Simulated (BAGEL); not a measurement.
**C2H2F3 (SMILES [CH2]C(F)(F)F): UHF/STO-3G (density fitting with qzvpp-jkfit)**

Aim: the vertical ionisation energy of C2H2F3 at UHF/STO-3G (density fitting with qzvpp-jkfit), from 2 runs. 

The calculation is run with BAGEL 1.2.2.

1 further run of the same task is left out (set aside as unsound or not needed).

### Step 1. The structure to begin with

C2H2F3 has 7 atoms, charge 0, and is taken as a doublet. SMILES: `[CH2]C(F)(F)F`. The coordinates come from a PBE0-D4/def2-TZVP relaxation.

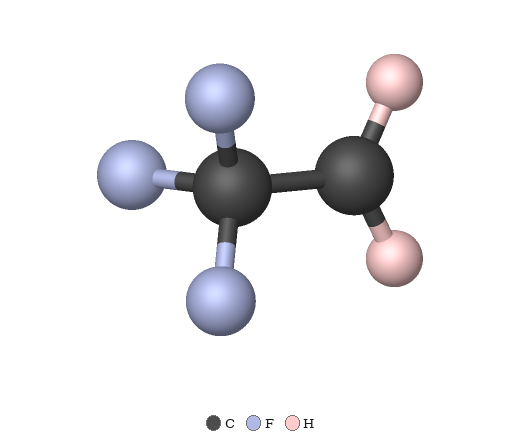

The structure, seen from a chosen angle (carbon dark grey, fluorine light blue, hydrogen pink).

### Step 2. The energy at UHF/STO-3G (density fitting with qzvpp-jkfit)

job.json

```json
{ "bagel": [

{
  "title": "molecule",
  "basis": "sto-3g",
  "df_basis": "qzvpp-jkfit",
  "angstrom": true,
  "geometry": [
    { "atom": "C", "xyz": [      -0.264300,       0.823800,       0.273900 ] },
    { "atom": "C", "xyz": [       0.195600,      -0.510000,      -0.157200 ] },
    { "atom": "F", "xyz": [      -0.758400,      -1.177200,      -0.836600 ] },
    { "atom": "F", "xyz": [       0.534300,      -1.279100,       0.886000 ] },
    { "atom": "F", "xyz": [       1.259800,      -0.430000,      -0.967200 ] },
    { "atom": "H", "xyz": [      -0.791300,       0.918400,       1.211200 ] },
    { "atom": "H", "xyz": [      -0.175800,       1.654100,      -0.410200 ] }
  ]
},

{
  "title": "uhf",
  "charge": 0,
  "nopen": 1
},

{
  "title": "print",
  "file": "orbitals.molden",
  "orbitals": true
}

]}
```

Run with:

```
$ BAGEL_NUM_THREADS=1 BAGEL job.json > job.out
```

The log of the run:

```text
* using 1 threads per process

  ===============================================================
  ===============================================================

  *** Geometry ***

  { "atom" : "C", "xyz" : [     -0.499455,      1.556756,      0.517596 ] },
  { "atom" : "C", "xyz" : [      0.369630,     -0.963760,     -0.297065 ] },
  { "atom" : "F", "xyz" : [     -1.433168,     -2.224586,     -1.580945 ] },
  { "atom" : "F", "xyz" : [      1.009681,     -2.417149,      1.674297 ] },
  { "atom" : "F", "xyz" : [      2.380677,     -0.812582,     -1.827743 ] },
  { "atom" : "H", "xyz" : [     -1.495340,      1.735524,      2.288836 ] },
  { "atom" : "H", "xyz" : [     -0.332214,      3.125796,     -0.775166 ] },

  Number of auxiliary basis functions:      417

  Since a DF basis is specified, we compute 2- and 3-index integrals:
    o Being stored without compression. Storage requirement is 0.002 GB

  Number of basis functions:       27
  Number of electrons      :       41

    * METHOD: MOLECULE                             0.10

  *** Open-shell HF ***

  === Nuclear Repulsion ===
   191.9360257865

      * DIIS with orbital gradients will be used.

  === UHF iteration (sto-3g) ===
      0       -369.85267312          0.05676786           0.02
      1       -370.02365437          0.01488693           0.02
      2       -370.03612790          0.00393692           0.02
      3       -370.03746761          0.00110208           0.02
      4       -370.03786772          0.00008706           0.02
      5       -370.03791005          0.00001887           0.02
      6       -370.03792010          0.00001024           0.02
      7       -370.03792506          0.00000393           0.02
      8       -370.03792549          0.00000162           0.02
      9       -370.03792552          0.00000073           0.02
     10       -370.03792553          0.00000021           0.02
     11       -370.03792553          0.00000006           0.02
     12       -370.03792553          0.00000002           0.02
     13       -370.03792553          0.00000001           0.02
    * SCF iteration converged.

    * S^2 (UHF) is 0.7646

    * Permanent dipole moment:
           (    0.201117,    -0.550001,    -0.173854) a.u.

    * METHOD: UHF                                  0.33

    * METHOD: PRINT                                0.00

  ===============================================================
```

It took 0.58 s on 1 thread of Arm Neoverse V2, shared host.

### Step 3. The singlet cation, same level

input.json

```json
{ "bagel" : [

{
  "title" : "molecule",
  "basis" : "sto-3g",
  "df_basis" : "qzvpp-jkfit",
  "angstrom" : true,
  "geometry" : [
    { "atom" : "C", "xyz" : [   -0.264300,    0.823800,    0.273900 ] },
    { "atom" : "C", "xyz" : [    0.195600,   -0.510000,   -0.157200 ] },
    { "atom" : "F", "xyz" : [   -0.758400,   -1.177200,   -0.836600 ] },
    { "atom" : "F", "xyz" : [    0.534300,   -1.279100,    0.886000 ] },
    { "atom" : "F", "xyz" : [    1.259800,   -0.430000,   -0.967200 ] },
    { "atom" : "H", "xyz" : [   -0.791300,    0.918400,    1.211200 ] },
    { "atom" : "H", "xyz" : [   -0.175800,    1.654100,   -0.410200 ] }
  ]
},
{
  "title" : "hf",
  "charge" : 1
},
{
  "title" : "print",
  "file" : "orbitals.molden",
  "orbitals" : true
}

]}
```

Run with:

```
$ BAGEL_NUM_THREADS=1 BAGEL input.json > input.out
```

The log of the run:

```text
* using 1 threads per process

  ===============================================================
  ===============================================================

  *** Geometry ***

  { "atom" : "C", "xyz" : [     -0.499455,      1.556756,      0.517596 ] },
  { "atom" : "C", "xyz" : [      0.369630,     -0.963760,     -0.297065 ] },
  { "atom" : "F", "xyz" : [     -1.433168,     -2.224586,     -1.580945 ] },
  { "atom" : "F", "xyz" : [      1.009681,     -2.417149,      1.674297 ] },
  { "atom" : "F", "xyz" : [      2.380677,     -0.812582,     -1.827743 ] },
  { "atom" : "H", "xyz" : [     -1.495340,      1.735524,      2.288836 ] },
  { "atom" : "H", "xyz" : [     -0.332214,      3.125796,     -0.775166 ] },

  Number of auxiliary basis functions:      417

  Since a DF basis is specified, we compute 2- and 3-index integrals:
    o Being stored without compression. Storage requirement is 0.002 GB

  Number of basis functions:       27
  Number of electrons      :       41

    * METHOD: MOLECULE                             0.10

  *** RHF ***

  === Nuclear Repulsion ===
   191.9360257865

      * DIIS with orbital gradients will be used.

  === RHF iteration (sto-3g) ===
      0       -369.41390132          0.03606227           0.01
      1       -369.68054470          0.01187892           0.01
      2       -369.70933472          0.00224223           0.01
      3       -369.71213461          0.00058045           0.01
      4       -369.71235323          0.00017499           0.01
      5       -369.71237545          0.00004986           0.01
      6       -369.71237722          0.00001675           0.01
      7       -369.71237741          0.00000511           0.01
      8       -369.71237742          0.00000265           0.01
      9       -369.71237743          0.00000123           0.01
     10       -369.71237743          0.00000041           0.01
     11       -369.71237743          0.00000010           0.01
     12       -369.71237743          0.00000003           0.01
     13       -369.71237743          0.00000001           0.01
    * SCF iteration converged.

    * Permanent dipole moment:
           (    0.953512,    -2.564251,    -0.800916) a.u.

    * METHOD: HF                                   0.18

    * METHOD: PRINT                                0.00

  ===============================================================
```

Run time: 0.44 s. Hardware: 1 thread of Arm Neoverse V2, shared host.

### Step 4. Outcome

Level: UHF/STO-3G (density fitting with qzvpp-jkfit).

| quantity | value |
| --- | --- |
| doublet C2H2F3: total energy | -370.03793 Eh |
| doublet C2H2F3: dipole moment | 1.55 D |
| doublet C2H2F3: ⟨S²⟩ | 0.765 |
| singlet cation: total energy | -369.71238 Eh |
| singlet cation: HOMO energy | -19.50 eV |
| singlet cation: LUMO energy | -7.10 eV |
| singlet cation: HOMO–LUMO gap | 12.41 eV |
| vertical ionisation energy (to the singlet cation) | 8.859 eV |

What this shows: Removing an electron at fixed nuclei costs 8.86 eV (204 kcal/mol). Only the singlet of the ionised species was computed; a triplet could lie lower. In a minimal basis such a difference can be off by several eV, whatever the method.
